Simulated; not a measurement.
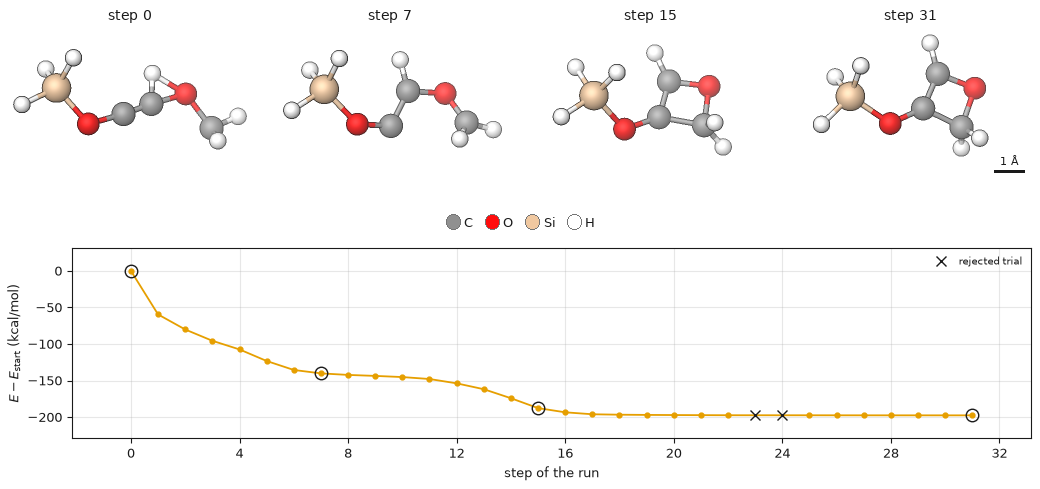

Frames of a relaxation of C3H6O2Si, marked on the history of the run. Style: ball-and-stick. Shown at a tilt.

The run was meant to prepare an end point of a later path (hydrogen shift) calculation, from a guessed geometry; whether the relaxed structure still is that end point isn't judged here.

Theory: RKS BLYP-D4/def2-SVP. (no spin polarisation; force threshold 0.02 eV/Å; at most 50 steps)

> Describe the path.

Over 29 accepted moves (31 points after the start) the energy falls by 197.6 kcal/mol. Largest force component: 14 eV/Å at the start, 0.012 eV/Å at the end. The line search rejected the trial steps at points 23, 24 of the run, counted from 0. The atom that moves furthest after the best rigid fit is an H atom (2.25 Å). Largest moves by element: H 2.25 Å, C 1.19 Å, O 0.81 Å, Si 0.58 Å. Some distances before and after: C–C 3.292 → 1.517 Å, H–O 1.371 → 2.201 Å, C–C 2.347 → 2.009 Å, C–C 1.122 → 1.359 Å. New bonds form, among them: C–C (3.29 → 1.52 Å). Bond angles that change, for instance: O–C–C 176.4° → 96.6°, O–C–H 67.0° → 121.6°, C–C–O 175.9° → 140.5°. Among other motions, torsion angles change about C–O by about 60°. Cost: 36 s on 2 threads of AMD EPYC 9R45 96-Core Processor (Zen 5), with other jobs on the host, peak memory 0.26 GiB. From step 0 to 7: an H atom moves most (0.69 Å), energy −140.2 kcal/mol. From step 7 to 15: an H atom moves most (1.27 Å), energy −47.5 kcal/mol. From step 15 to 31: an H atom moves most (0.76 Å), energy −9.91 kcal/mol.

| step | E − E(0), kcal/mol | largest force component, eV/Å | note |
| --- | --- | --- | --- |
| 0 | 0.00 | 14.2906 |  |
| 1 | -59.59 | 3.7439 |  |
| 2 | -80.17 | 3.1447 |  |
| 3 | -95.62 | 3.3751 |  |
| 4 | -107.45 | 3.0598 |  |
| 5 | -123.25 | 1.9291 |  |
| 6 | -135.53 | 1.6274 |  |
| 7 | -140.21 | 1.3059 |  |
| 8 | -142.30 | 1.0034 |  |
| 9 | -143.65 | 0.4576 |  |
| 10 | -145.24 | 0.9586 |  |
| 11 | -147.90 | 1.2487 |  |
| 12 | -153.82 | 1.2538 |  |
| 13 | -161.85 | 2.5479 |  |
| 14 | -174.17 | 2.8601 |  |
| 16 | -193.44 | 0.7487 |  |
| 17 | -196.12 | 0.3874 |  |
| 18 | -196.72 | 0.4496 |  |
| 19 | -197.00 | 0.2014 |  |
| 20 | -197.18 | 0.1437 |  |
| 21 | -197.32 | 0.2046 |  |
| 22 | -197.44 | 0.1405 |  |
| 23 | -197.43 | 0.1796 | rejected |
| 24 | -197.20 | 0.7430 | rejected |
| 25 | -197.49 | 0.0200 |  |
| 27 | -197.55 | 0.0540 |  |
| 28 | -197.58 | 0.0602 |  |
| 29 | -197.59 | 0.0640 |  |
| 30 | -197.59 | 0.0739 |  |
| 31 | -197.60 | 0.0117 |  |
